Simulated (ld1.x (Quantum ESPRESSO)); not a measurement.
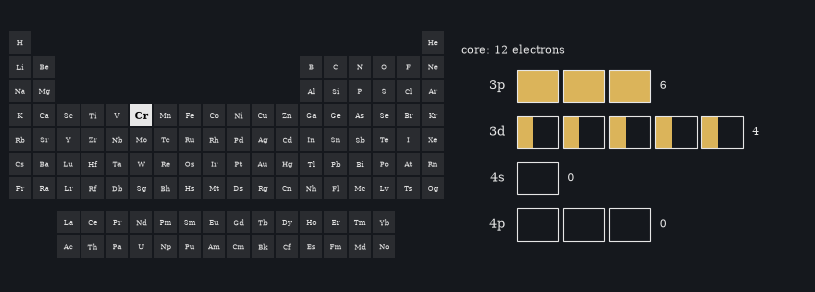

Left, the place of chromium in the periodic table; right, the valence shells of the reference configuration: a box for each of the 2l + 1 orbitals, shaded by the share of the shell that is filled, with the electron count at the right.

Run report: Cr, pseudopotential generation (part 1 of 2)

Chromium (Cr, Z = 24), core [Ne] 3s2, reference valence 3p6 3d4 4s0 4p0 (an ion of charge +2), valence charge 12. Computed at this level: ultrasoft potential, LDA (PZ), scalar-relativistic, made with ld1.x (Quantum ESPRESSO) 7.5.

### The input
```
 &input
   title='Cr', zed=24., rel=1, dft='PZ', iswitch=3,
   config='[Ar] 3d4 4s0 4p0',
   nld=3, rlderiv=1.95, eminld=-7.0, emaxld=5.0, deld=0.02
 /
 &inputp
   pseudotype=3, tm=.true., lloc=-1, rcloc=1.30,
   nlcc=.true., new_core_ps=.true., rcore=0.80,
   file_pseudopw='Cr.UPF', file_wfcaegen='ae.wfc', file_wfcncgen='nc.wfc', file_beta='beta', file_chi='chi', file_wfcusgen='us.wfc'
 /
6
4S  1  0   0.00   0.00  1.35  1.80  0.0
4S  1  0   0.00   3.50  1.35  1.80  0.0
3P  2  1   6.00   0.00  1.35  1.65  0.0
4P  3  1   0.00   0.00  1.35  1.65  0.0
3D  3  2   4.00   0.00  1.10  1.50  0.0
3D  3  2   0.00  -1.18  1.10  1.50  0.0
 &test
   configts(1)='3p6 3d4 4s0 4p0'
 /
```

### Input of the test run
```
 &input
   title='Cr', zed=24., rel=1, dft='PZ', iswitch=2,
   config='[Ar] 3d4 4s0 4p0'
 /
 &test
   file_pseudo='Cr.UPF', nconf=10,
   configts(1)='3p6 3d4 4s0 4p0',
   configts(2)='3p6 3d5 4s1 4p0',
   configts(3)='3p6 3d5 4s0 4p0',
   configts(4)='3p6 3d3 4s0 4p0',
   configts(5)='3p6 3d5 4s0 4p1',
   configts(6)='3p6 3d6 4s0 4p0',
   configts(7)='3p6 3d4 4s1 4p1',
   configts(8)='3p5 3d5 4s1 4p0',
   configts(9)='3p6 3d4 4s0 4p0', lsdts(9)=1,
   configts(10)='3p6 3d5 4s1 4p0', lsdts(10)=1
 /
```

Launched with:
```bash
ld1.x < Cr.in > Cr.out
```

### Output
```
     Program LD1 v.7.5
     --------------------------- All-electron run ----------------------------

     Cr
     scalar relativistic calculation

     atomic number is 24.00
     dft =PZ   lsd =0 sic =0 latt =0  beta=0.20 tr2=1.0E-14
     Exchange-correlation= PZ
                           (   1   1   0   0   0   0   0)
     mesh =1183 r(mesh) =  99.18097 a.u. xmin = -7.00 dx = 0.01250
     1 Ry =  13.60569312 eV, c = 137.03599908

     n l     nl                  e(Ry)          e(Ha)          e(eV)
     1 0     1S 1( 2.00)      -432.7707      -216.3853     -5888.1450
     2 0     2S 1( 2.00)       -50.4966       -25.2483      -687.0418
     2 1     2P 1( 6.00)       -42.7655       -21.3827      -581.8536
     3 0     3S 1( 2.00)        -6.9666        -3.4833       -94.7848
     3 1     3P 1( 6.00)        -4.8831        -2.4416       -66.4386
     3 2     3D 1( 4.00)        -1.7009        -0.8504       -23.1417
     4 0     4S 1( 0.00)        -1.3792        -0.6896       -18.7648
     4 1     4P 1( 0.00)        -0.9887        -0.4943       -13.4514

     final scf error:  4.3E-15 reached in  34 iterations

     Etot =   -2095.229013 Ry,   -1047.614506 Ha,  -28507.042973 eV

     Ekin =    2115.467050 Ry,    1057.733525 Ha,   28782.395488 eV
     Encl =   -4970.575540 Ry,   -2485.287770 Ha,  -67628.125438 eV
     Eh   =     851.828050 Ry,     425.914025 Ha,   11589.711037 eV
     Exc  =     -91.948572 Ry,     -45.974286 Ha,   -1251.024060 eV

     normalization and overlap integrals

     s(1S/1S) =  1.000000  <r> =   0.0637  <r2> =    0.0055  r(max) =   0.0417
     s(2S/2S) =  1.000000  <r> =   0.2939  <r2> =    0.1021  r(max) =   0.2428
     s(2P/2P) =  1.000000  <r> =   0.2602  <r2> =    0.0834  r(max) =   0.1988
     s(3S/3S) =  1.000000  <r> =   0.8993  <r2> =    0.9341  r(max) =   0.7764
     s(3P/3P) =  1.000000  <r> =   0.9572  <r2> =    1.0805  r(max) =   0.7961
     s(3D/3D) =  1.000000  <r> =   1.2254  <r2> =    1.9320  r(max) =   0.8162
     s(4S/4S) =  1.000000  <r> =   2.6575  <r2> =    7.9930  r(max) =   2.3325
     s(4P/4P) =  1.000000  <r> =   3.1414  <r2> =   11.2242  r(max) =   2.7441

     ------------------------ End of All-electron run ------------------------

     --------------------- Generating US pseudopotential ---------------------

      Generating local potential from pseudized AE potential:
      Matching radius rcloc =   1.3000

      Local pseudo, rcloc= 1.313 Estimated cut-off energy=    13.73 Ry

      Computing core charge for nlcc:

       r > 0.81 : true rho core
      Core charge pseudized with two Bessel functions
      Integrated core pseudo-charge :   2.76

      Wfc   4S  rcut= 1.346  Using Troullier-Martins method
      Wfc-us  4S rcutus= 1.817  Estimated cut-off energy=    35.75 Ry

      Wfc   4S  rcut= 1.346  Using Troullier-Martins method
      Wfc-us  4S rcutus= 1.817  Estimated cut-off energy=    18.55 Ry

      Wfc   3P  rcut= 1.346  Using Troullier-Martins method
      Wfc-us  3P rcutus= 1.644  Estimated cut-off energy=    31.39 Ry

      Wfc   4P  rcut= 1.346  Using Troullier-Martins method
      Wfc-us  4P rcutus= 1.644  Estimated cut-off energy=    59.64 Ry

      Wfc   3D  rcut= 1.102  Using Troullier-Martins method
      Wfc-us  3D rcutus= 1.487  Estimated cut-off energy=    52.02 Ry

      Wfc   3D  rcut= 1.102  Using Troullier-Martins method
      Wfc-us  3D rcutus= 1.487  Estimated cut-off energy=    55.29 Ry

     ------------------- End of pseudopotential generation -------------------

     --------------------------- All-electron run ----------------------------

     Cr
     scalar relativistic calculation

     atomic number is 24.00
     dft =PZ   lsd =0 sic =0 latt =0  beta=0.20 tr2=1.0E-14
     Exchange-correlation= PZ
                           (   1   1   0   0   0   0   0)
     mesh =1183 r(mesh) =  99.18097 a.u. xmin = -7.00 dx = 0.01250
     1 Ry =  13.60569312 eV, c = 137.03599908

     n l     nl                  e(Ry)          e(Ha)          e(eV)
     1 0     1S 1( 2.00)      -432.7707      -216.3853     -5888.1450
     2 0     2S 1( 2.00)       -50.4966       -25.2483      -687.0418
     2 1     2P 1( 6.00)       -42.7655       -21.3827      -581.8536
     3 0     3S 1( 2.00)        -6.9666        -3.4833       -94.7848
     3 1     3P 1( 6.00)        -4.8831        -2.4416       -66.4386
     3 2     3D 1( 4.00)        -1.7009        -0.8504       -23.1417
     4 0     4S 1( 0.00)        -1.3792        -0.6896       -18.7648
     4 1     4P 1( 0.00)        -0.9887        -0.4943       -13.4514

     final scf error:  4.3E-15 reached in  34 iterations

     Etot =   -2095.229013 Ry,   -1047.614506 Ha,  -28507.042973 eV

     Ekin =    2115.467050 Ry,    1057.733525 Ha,   28782.395488 eV
     Encl =   -4970.575540 Ry,   -2485.287770 Ha,  -67628.125438 eV
     Eh   =     851.828050 Ry,     425.914025 Ha,   11589.711037 eV
     Exc  =     -91.948572 Ry,     -45.974286 Ha,   -1251.024060 eV

     normalization and overlap integrals

     s(1S/1S) =  1.000000  <r> =   0.0637  <r2> =    0.0055  r(max) =   0.0417
     s(2S/2S) =  1.000000  <r> =   0.2939  <r2> =    0.1021  r(max) =   0.2428
     s(2P/2P) =  1.000000  <r> =   0.2602  <r2> =    0.0834  r(max) =   0.1988
     s(3S/3S) =  1.000000  <r> =   0.8993  <r2> =    0.9341  r(max) =   0.7764
     s(3P/3P) =  1.000000  <r> =   0.9572  <r2> =    1.0805  r(max) =   0.7961
     s(3D/3D) =  1.000000  <r> =   1.2254  <r2> =    1.9320  r(max) =   0.8162
     s(4S/4S) =  1.000000  <r> =   2.6575  <r2> =    7.9930  r(max) =   2.3325
     s(4P/4P) =  1.000000  <r> =   3.1414  <r2> =   11.2242  r(max) =   2.7441

     ------------------------ End of All-electron run ------------------------

     Computing logarithmic derivative in   1.94588

       Warning: n=1, l=0 expected 0 nodes, found 1
       Setting wfc to zero for this iteration
       (This warning will only be printed once per wavefunction)

       Zero norm: self consistency problem; state:  3 (l=  0, j=0.0)

       Warning: n=3, l=1 expected 1 nodes, found 2
       Setting wfc to zero for this iteration
       (This warning will only be printed once per wavefunction)

     Computing logarithmic derivative in   1.94588
     Computing the partial wave expansion
     R is outside the sphere for l=    0 j= 0.00
     R is outside the sphere for l=    0 j= 0.00
     R is outside the sphere for l=    1 j= 0.00
     R is outside the sphere for l=    1 j= 0.00
     R is outside the sphere for l=    2 j= 0.00
     R is outside the sphere for l=    2 j= 0.00

     ---------------------- Testing the pseudopotential ----------------------

     Cr
     scalar relativistic calculation

     atomic number is 24.00   valence charge is 12.00
     dft =PZ   lsd =0 sic =0 latt =0  beta=0.20 tr2=1.0E-14
     mesh =1183 r(mesh) =  99.18097 xmin = -7.00 dx = 0.01250

     n l     nl             e AE (Ry)        e PS (Ry)    De AE-PS (Ry)
     2 1     3P   1( 6.00)       -4.88315       -4.88315       -0.00000
     3 2     3D   1( 4.00)       -1.70088       -1.70089        0.00000
     1 0     4S   1( 0.00)       -1.37919       -1.37919        0.00000
     3 1     4P   1( 0.00)       -0.98866       -1.12369        0.13503  !

     eps = 1.4E-15  iter =  3

     Etot =   -2095.229013 Ry,   -1047.614506 Ha,  -28507.042973 eV
     Etotps =  -122.316514 Ry,     -61.158257 Ha,   -1664.200951 eV

     Ekin =      37.753928 Ry,      18.876964 Ha,     513.668362 eV
     Encl =    -247.453392 Ry,    -123.726696 Ha,   -3366.774917 eV
     Ehrt =      85.971099 Ry,      42.985549 Ha,    1169.696389 eV
     Ecxc =     -20.272230 Ry,     -10.136115 Ha,    -275.817743 eV
     (Ecc =      -3.388141 Ry,      -1.694070 Ha,     -46.098005 eV)
     Epseu=      21.684081 Ry,      10.842041 Ha,     295.026958 eV

     ---------------------- End of pseudopotential test ----------------------
```

### Output of the test run (extracts)
```
     ---------------------- Testing the pseudopotential ----------------------

     Cr
     scalar relativistic calculation

     atomic number is 24.00   valence charge is 12.00
     dft =PZ   lsd =0 sic =0 latt =0  beta=0.20 tr2=1.0E-14
     mesh =1183 r(mesh) =  99.18097 xmin = -7.00 dx = 0.01250

     n l     nl             e AE (Ry)        e PS (Ry)    De AE-PS (Ry)
     2 1     3P   1( 6.00)       -4.88315       -4.88315       -0.00000
     3 2     3D   1( 4.00)       -1.70088       -1.70089        0.00000
     1 0     4S   1( 0.00)       -1.37919       -1.37919        0.00000
     3 1     4P   1( 0.00)       -0.98866       -1.12369        0.13503  !

     eps = 1.4E-15  iter =  3

     Etot =   -2095.229013 Ry,   -1047.614506 Ha,  -28507.042973 eV
     Etotps =  -122.316514 Ry,     -61.158257 Ha,   -1664.200951 eV

     Ekin =      37.753928 Ry,      18.876964 Ha,     513.668362 eV
     Encl =    -247.453392 Ry,    -123.726696 Ha,   -3366.774917 eV
     Ehrt =      85.971099 Ry,      42.985549 Ha,    1169.696389 eV
     Ecxc =     -20.272230 Ry,     -10.136115 Ha,    -275.817743 eV
     (Ecc =      -3.388141 Ry,      -1.694070 Ha,     -46.098005 eV)
     Epseu=      21.684081 Ry,      10.842041 Ha,     295.026958 eV

     ---------------------- End of pseudopotential test ----------------------

     ---------------------- Testing the pseudopotential ----------------------

     Cr
     scalar relativistic calculation

     atomic number is 24.00   valence charge is 12.00
     dft =PZ   lsd =0 sic =0 latt =0  beta=0.20 tr2=1.0E-14
     mesh =1183 r(mesh) =  99.18097 xmin = -7.00 dx = 0.01250

     n l     nl             e AE (Ry)        e PS (Ry)    De AE-PS (Ry)
     2 1     3P   1( 6.00)       -3.33304       -4.16079        0.82774  !
     3 2     3D   1( 5.00)       -0.23010       -0.10748       -0.12262  !
     1 0     4S   1( 1.00)       -0.30859       -0.30859        0.00000
     3 1     4P   1( 0.00)       -0.07955       -0.07955        0.00000

     eps = 2.2E-17  iter = 20

     Etot =   -2096.955018 Ry,   -1048.477509 Ha,  -28530.526465 eV
     Etotps =   -29.198847 Ry,     -14.599423 Ha,    -397.270549 eV
     dEtot_ae =      -1.726005 Ry
     dEtot_ps =      93.117667 Ry,   Delta E=     -94.843672 Ry

     Ekin =     -25.810706 Ry,     -12.905353 Ha,    -351.172544 eV
     Encl =       0.000000 Ry,       0.000000 Ha,       0.000000 eV
     Ehrt =       0.000000 Ry,       0.000000 Ha,       0.000000 eV
     Ecxc =      -3.388141 Ry,      -1.694070 Ha,     -46.098005 eV
     (Ecc =      -3.388141 Ry,      -1.694070 Ha,     -46.098005 eV)

     ---------------------- End of pseudopotential test ----------------------

     ---------------------- Testing the pseudopotential ----------------------

     Cr
     scalar relativistic calculation

     atomic number is 24.00   valence charge is 12.00
     dft =PZ   lsd =0 sic =0 latt =0  beta=0.20 tr2=1.0E-14
     mesh =1183 r(mesh) =  99.18097 xmin = -7.00 dx = 0.01250

     n l     nl             e AE (Ry)        e PS (Ry)    De AE-PS (Ry)
     2 1     3P   1( 6.00)       -3.85563       -3.84521       -0.01041  !
     3 2     3D   1( 5.00)       -0.74693       -0.74249       -0.00444
     1 0     4S   1( 0.00)       -0.74880       -0.74880        0.00000
     3 1     4P   1( 0.00)       -0.44851       -0.39859       -0.04992  !

     eps = 3.6E-16  iter = 12

     Etot =   -2096.430209 Ry,   -1048.215105 Ha,  -28523.386080 eV
     Etotps =  -123.513730 Ry,     -61.756865 Ha,   -1680.489909 eV
     dEtot_ae =      -1.201196 Ry
     dEtot_ps =      -1.197216 Ry,   Delta E=      -0.003980 Ry

     Ekin =      39.804344 Ry,      19.902172 Ha,     541.565683 eV
     Encl =    -260.661537 Ry,    -130.330768 Ha,   -3546.480877 eV
     Ehrt =      96.723276 Ry,      48.361638 Ha,    1315.987210 eV
     Ecxc =     -21.139920 Ry,     -10.569960 Ha,    -287.623271 eV
     (Ecc =      -3.388141 Ry,      -1.694070 Ha,     -46.098005 eV)
     Epseu=      21.760108 Ry,      10.880054 Ha,     296.061345 eV

     ---------------------- End of pseudopotential test ----------------------

     ---------------------- Testing the pseudopotential ----------------------

     Cr
     scalar relativistic calculation

     atomic number is 24.00   valence charge is 12.00
     dft =PZ   lsd =0 sic =0 latt =0  beta=0.20 tr2=1.0E-14
     mesh =1183 r(mesh) =  99.18097 xmin = -7.00 dx = 0.01250

     n l     nl             e AE (Ry)        e PS (Ry)    De AE-PS (Ry)
     2 1     3P   1( 6.00)       -6.15181       -6.19363        0.04182  !
     3 2     3D   1( 3.00)       -2.89523       -2.93033        0.03511  !
     1 0     4S   1( 0.00)       -2.12846       -2.12846        0.00000
     3 1     4P   1( 0.00)       -1.65555       -1.65555        0.00000

     eps = 3.0E-15  iter =  7

     Etot =   -2092.948657 Ry,   -1046.474329 Ha,  -28476.017156 eV
     Etotps =  -120.021859 Ry,     -60.010930 Ha,   -1632.980587 eV
     dEtot_ae =       2.280355 Ry
     dEtot_ps =       2.294654 Ry,   Delta E=      -0.014299 Ry

     Ekin =      34.971997 Ry,      17.485998 Ha,     475.818253 eV
     Encl =    -230.093326 Ry,    -115.046663 Ha,   -3130.579177 eV
     Ehrt =      73.511429 Ry,      36.755715 Ha,    1000.173949 eV
     Ecxc =     -19.042201 Ry,      -9.521100 Ha,    -259.082343 eV
     (Ecc =      -3.388141 Ry,      -1.694070 Ha,     -46.098005 eV)
     Epseu=      20.630241 Ry,      10.315121 Ha,     280.688731 eV

     ---------------------- End of pseudopotential test ----------------------
```

(Continued in part 2.) Outcome of the run: generated, but the overlap operator is not positive, so unusable; ld1.x warns of wrong node counts.

Cost: the run behind this took 1.7 s on one thread (processor not recorded).
